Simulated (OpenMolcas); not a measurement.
Run report: F$_{2}$, geometry relaxation (part 1 of 4)

The run: geometry relaxation of F$_{2}$, SMILES FF. Method and program: HF/3-21G, RHF (OpenMolcas 26.06).

The geometry comes from this level: PBE0-D4/def2-TZVP.

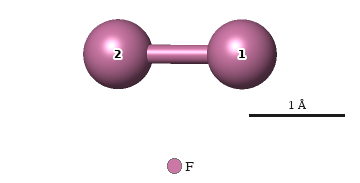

The structure as given in the input (ball-and-stick view, seen at a tilt; atoms are numbered from 1 in the order of the input).

### Summary

| quantity | value |
| --- | --- |
| outcome | converged |
| total energy | −197.644244 hartree |
| basis functions | 18 |
| HOMO | −17.39 eV |
| LUMO | 3.76 eV |
| dipole moment | 0.00 debye |
| zero-point energy | 0.002952 hartree |
| wavenumbers, lowest and highest | 1296 cm⁻¹ |
| hardware | 1 thread of Intel Xeon @ 2.50GHz (Skylake/Cascade Lake), 176 GiB of memory available, shared host |
| wall time | 9.3 s |
| peak memory | 0.37 GiB |

### Notes

Further notes kept with the run: the program's entropy of a linear molecule is wrong.

### Input
```
&GATEWAY
  BASLIB = $CurrDir
  COORD
  2
  angstrom
  F       -0.583900       0.212400      -0.295000
  F        0.583900      -0.212400       0.295000
  BASIS = 3-21G
  GROUP = NoSym
>>> EXPORT MOLCAS_MAXITER=50
>>> Do While

&SEWARD

&SCF
  PRORBITALS = 0

&SLAPAF
>>> EndDo
>>> COPY $Project.Opt.xyz $CurrDir/final.xyz
>>> COPY $Project.slapaf.h5 $CurrDir/final.slapaf.h5

&MCKINLEY

&MCLR
  THERMOCHEMISTRY
  2
  1.0
  298.15
  End of PT
```

Command:
```bash
export MOLCAS_MEM=1860
pymolcas run.input > run.log
```

### What the program printed
```
--- Start Module: gateway ---

                                              &GATEWAY

                       available to each process: 1.9 GB of memory, 1 thread

 Basis Set     1 Label: F.3-21G
 Basis set is read from library:.
 basistype.tbl is not found

++    Symmetry information:
      ---------------------

                    Character Table for C1

                             E
                    a        1  x, y, xy, Rz, z, xz, Ry, yz, Rx, I
--

++    Basis set information:
      ----------------------

      Basis set label: F.3-21G.........

      Electronic valence basis set:
      ------------------
      Associated Effective Charge   9.000000 au
      Associated Actual Charge      9.000000 au
      Nuclear Model: Point charge

      Shell  nPrim  nBasis  Cartesian Spherical Contaminant
         s       6       3        X
         p       3       2        X
--

++    Molecular structure info:
      -------------------------

                    ************************************************
                    **** Cartesian Coordinates / bohr, angstrom ****
                    ************************************************

     Center  Label                x              y              z                     x              y              z
        1      F1              -1.103411       0.401378      -0.557469             -0.583900       0.212400      -0.295000
        2      F2               1.103411      -0.401378       0.557469              0.583900      -0.212400       0.295000
--

            Nuclear Potential Energy             31.15945074 au

--- Stop Module: gateway /rc=_RC_ALL_IS_WELL_ ---

>>> EXPORT MOLCAS_MAXITER = 50

--- Start Module: seward ---

                                              &SEWARD

                       available to each process: 1.9 GB of memory, 1 thread

               SEWARD will generate:
                  Multipole Moment integrals up to order  2
                  Kinetic Energy integrals
                  Nuclear Attraction integrals (point charge)
                  One-Electron Hamiltonian integrals
                  Velocity integrals
                  Orbital angular momentum around (  0.0000   0.0000   0.0000 )
                  Velocity quadrupole around (  0.0000   0.0000   0.0000 )
                  Two-Electron Repulsion integrals

                   Integrals are discarded if absolute value <: 1.00E-14
                   Integral cutoff threshold is set to       <: 1.00E-16

            Nuclear Potential Energy             31.15945074 au

      Basis set specifications :
      Symmetry species         a
      Basis functions           18

--- Stop Module: seward /rc=_RC_ALL_IS_WELL_ ---
--- Module seward spent 1 second ---

--- Start Module: scf ---

                                                &SCF

                       available to each process: 1.9 GB of memory, 1 thread

++    Input section:
      --------------

      Header of the integral files:

      Cartesian coordinates in angstrom:
      -----------------------------------------------------
      No.  Label        X            Y            Z
      -----------------------------------------------------
       1   F1        -0.58390000   0.21240000  -0.29500000
       2   F2         0.58390000  -0.21240000   0.29500000
      -----------------------------------------------------
      Nuclear repulsion energy =   31.15945074
--

++    Orbital specifications:
      -----------------------

      Symmetry species               1
                                     a
      Frozen orbitals                0
      Occupied orbitals              9
      Secondary orbitals             9
      Deleted orbitals               0
      Total number of orbitals      18
      Number of basis functions     18
--

      Molecular charge                           0.000

++    Optimization specifications:
      ----------------------------

      SCF Algorithm: Conventional
      Minimized density differences are used
      Number of density matrices in core                 5
      Maximum number of NDDO SCF iterations            400
      Maximum number of HF SCF iterations              400
      Threshold for SCF energy change             1.00E-09
      Threshold for density matrix                1.00E-04
      Threshold for Fock matrix                   1.50E-04
      Threshold for linear dependence             1.00E-09
      Threshold at which DIIS is turned on        1.50E-01
      Maximum depth in the DIIS procedure                5
      Maximum depth in the BFGS Hessian update          30
      Threshold at which QNR/C2DIIS is turned on  7.50E-02
      Threshold for Norm(delta) (QNR/C2DIIS)      1.00E-03
      All orbitals punched on: SCFORB
--

      Input vectors read from INPORB
      Orbital file label: *Guess orbitals

++ Convergence information
                                   SCF        iterations: Energy and convergence statistics

Iter     Tot. SCF        One-elec.       Two-elec.     Energy      Max Dij or  Max Fij      DNorm      TNorm      AccCon     Time
         Energy          Energy          Energy        Change      Delta Norm                                                in Sec.
   1  -197.614464338  -338.473021700   109.699106622   0.00E+00    1.02E-01*   1.79E-01*    5.35E+00   5.56E+01   None         0.
   2  -197.642635080  -338.868080878   110.065995058  -2.82E-02*   1.96E-02*   1.89E-02*    4.44E-01   5.57E+01   EDIIS        0.
   3  -197.643387263  -338.822173910   110.019335906  -7.52E-04*   2.73E-03*   4.55E-03*    2.69E-02   5.57E+01   c2DIIS       0.
   4  -197.643426536  -338.852485735   110.049608459  -3.93E-05*   5.40E-04    7.49E-04*    6.89E-03   5.57E+01   QNRc2DIIS    0.
   5  -197.643427980  -338.842002615   110.039123894  -1.44E-06*   1.46E-04    1.81E-04*    7.25E-04   5.57E+01   QNRc2DIIS    0.
   6  -197.643428110  -338.844575062   110.041696211  -1.30E-07*   2.51E-05    2.82E-05     4.68E-05   5.57E+01   QNRc2DIIS    0.
   7  -197.643428112  -338.844806251   110.041927398  -2.07E-09*   5.12E-07    6.66E-07     6.63E-06   5.57E+01   QNRc2DIIS    0.
   8  -197.643428112  -338.844806072   110.041927219  -1.48E-12    1.85E-08    4.16E-08     3.09E-03   5.57E+01   QNRc2DIIS    0.

       Convergence after   8 Iterations
--

 *****************************************************************************************************************************
 *                                             SCF/KS-DFT Program, Final results                                             *
 *                                                       Final Results                                                       *
 *****************************************************************************************************************************

::    Total SCF energy                               -197.6434281123
      One-electron energy                            -338.8448060719
      Two-electron energy                             110.0419272188
      Nuclear repulsion energy                         31.1594507408
      Kinetic energy (interpolated)                   196.8269558550
      Virial theorem                                    1.0041481730
      Total spin, S(S+1)                                0.0000000000
      Total spin, S                                     0.0000000000
      Max non-diagonal density matrix element           0.0000000280
      Max non-diagonal Fock matrix element              0.0000000034

      No orbitals printed

++    Molecular charges:
      ------------------

      Mulliken charges per centre
      ---------------------------

                F1      F2
      Total    9.0000  9.0000

      N-E     -0.0000 -0.0000

      Total electronic charge=   18.000000

      Total            charge=   -0.000000
--

++    Molecular properties:
      ---------------------

      Charge (e):
                      =   -0.0000
      Dipole Moment (debye):
      Origin of the operator (angstrom)=    0.0000    0.0000    0.0000
                   X=  0.0000E+00               Y= -3.1041E-15               Z=  7.0548E-15           Total=  7.7075E-15
      Quadrupole Moment (debye*angstrom):
      Origin of the operator (angstrom)=    0.0000    0.0000    0.0000
                  XX= -8.7834E+00              XY= -8.0610E-02              XZ=  1.1196E-01              YY= -8.9756E+00
                  YZ= -4.0726E-02              ZZ= -8.9484E+00
      In traceless form (debye*angstrom)
                  XX=  1.7866E-01              XY= -1.2092E-01              XZ=  1.6794E-01              YY= -1.0976E-01
                  YZ= -6.1089E-02              ZZ= -6.8898E-02
--

--- Stop Module: scf /rc=_RC_ALL_IS_WELL_ ---

--- Start Module: slapaf ---

                                              &SLAPAF

                       available to each process: 1.9 GB of memory, 1 thread

--- Stop Module: slapaf /rc=_RC_INVOKED_OTHER_MODULE_ ---

--- Start Module: alaska ---

                                              &ALASKA

                       available to each process: 1.9 GB of memory, 1 thread

                     Threshold for contributions to the gradient: 1.000E-07

                    ********************************************
                    * Symmetry Adapted Cartesian Displacements *
                    ********************************************

           Irreducible representation : a
           Basis function(s) of irrep: x, y, xy, Rz, z, xz, Ry, yz, Rx, I

 Basis Label        Type   Center Phase
   1   F1           x         1     1
   2   F1           y         1     1
   3   F1           z         1     1
   4   F2           x         2     1
   5   F2           y         2     1
   6   F2           z         2     1

                     No automatic utilization of translational and rotational invariance of the energy is employed.

 Conventional ERI gradients!

 **************************************************
 *              Molecular gradients               *
 **************************************************

  Irreducible representation: a
 ------------------------------------------------------------------------------------------
                              X                       Y                       Z
 ------------------------------------------------------------------------------------------
  F1                2.79466554969865E-02   -1.01659010576318E-02    1.41193070244956E-02
  F2               -2.79466554969865E-02    1.01659010576318E-02   -1.41193070244920E-02
 ------------------------------------------------------------------------------------------

--- Stop Module: alaska /rc=_RC_ALL_IS_WELL_ ---

--- Start Module: slapaf ---

                                              &SLAPAF

                       available to each process: 1.9 GB of memory, 1 thread

++       Slapaf input parameters:
         ------------------------

 Maximum number of iterations:                50
 Convergence test a la Schlegel.
 Convergence criterion on gradient/para.<=: 3.0E-04
 Convergence criterion on step/parameter<=: 3.0E-04
 Convergence criterion on energy change <=: 0.0E+00
 Parameters for step-restricted optimization
 Maximum step length (initial seed):       3.00E-01

 -RFO activated with parameters:
   Maximum number of data points used in RFO:      5
 Line search is performed

 -Optimization for minimum.
  Optimization method: RS-RFO.

 -Initial Hessian guessed by Hessian Model Function (HMF).
  HMF augmented with weak interactions.

 -Hessian update method: Broyden-Fletcher-Goldfarb-Shanno
  Maximum number of points in Hessian update:  5

 -Relaxation will be done on non-redundant internal coordinates, based on
  force constant weighted redundant internal coordinates.

--

 ******************************************
 * Statistics of the internal coordinates *
 ******************************************
 Translations and Rotations:         0
 Bonds                     :         1
 Angles                    :         0
 Torsions                  :         0
 Out-of-plane angles       :         0

**********************************************************************************************************************
*                                    Energy Statistics for Geometry Optimization                                     *
**********************************************************************************************************************
                       Energy     Grad      Grad              Step                 Estimated   Geom       Hessian
Iter      Energy       Change     Norm      Max    Element    Max     Element     Final Energy Update Update   Index
  1   -197.64342811  0.00000000 0.046556  0.032920 nrc001   0.048233  nrc001     -197.64422202 RS-RFO  None      0

       +----------------------------------+----------------------------------+
       +    Cartesian Displacements       +    Gradient in internals         +
       +  Value      Threshold Converged? +  Value      Threshold Converged? +
 +-----+----------------------------------+----------------------------------+
 + RMS + 2.4116E-02  1.2000E-03     No    + 4.6556E-02  3.0000E-04     No    +
 +-----+----------------------------------+----------------------------------+
 + Max + 2.4116E-02  1.8000E-03     No    + 3.2920E-02  4.5000E-04     No    +
 +-----+----------------------------------+----------------------------------+

 Convergence not reached yet!

*****************************************************************************************************************
*****************************************************************************************************************

++ Geometry section

********************************************************************************
  Geometrical information of the new structure
********************************************************************************

 *********************************************************
 * Nuclear coordinates for the next iteration / bohr     *
 *********************************************************
  ATOM              X               Y               Z
  F1              -1.123884        0.408825       -0.567813
  F2               1.123884       -0.408825        0.567813

 *********************************************************
 * Nuclear coordinates for the next iteration / angstrom *
 *********************************************************
  ATOM              X               Y               Z
  F1              -0.594734        0.216341       -0.300474
  F2               0.594734       -0.216341        0.300474

                    ***************************************
                    *    InterNuclear Distances / bohr    *
                    ***************************************

               1 F1            2 F2
    1 F1       0.000000
    2 F2       2.647765        0.000000

                    *******************************************
                    *    InterNuclear Distances / angstrom    *
                    *******************************************

               1 F1            2 F2
    1 F1       0.000000
    2 F2       1.401137        0.000000
--
--- Stop Module: slapaf /rc=_RC_CONTINUE_LOOP_ ---

>>> END DO

--- Start Module: seward ---
--- Stop Module: seward /rc=_RC_ALL_IS_WELL_ ---

--- Start Module: scf ---
--- Stop Module: scf /rc=_RC_ALL_IS_WELL_ ---

--- Start Module: slapaf ---
--- Stop Module: slapaf /rc=_RC_INVOKED_OTHER_MODULE_ ---

--- Start Module: alaska ---
--- Stop Module: alaska /rc=_RC_ALL_IS_WELL_ ---

--- Start Module: slapaf ---

**********************************************************************************************************************
*                                    Energy Statistics for Geometry Optimization                                     *
**********************************************************************************************************************
                       Energy     Grad      Grad              Step                 Estimated   Geom       Hessian
Iter      Energy       Change     Norm      Max    Element    Max     Element     Final Energy Update Update   Index
  1   -197.64342811  0.00000000 0.046556  0.032920 nrc001   0.048233  nrc001     -197.64422202 RS-RFO  None      0
  2   -197.64424164 -0.00081353 0.002148  0.001519 nrc001   0.002511  nrc001     -197.64424354 RS-RFO  BFGS      0
```
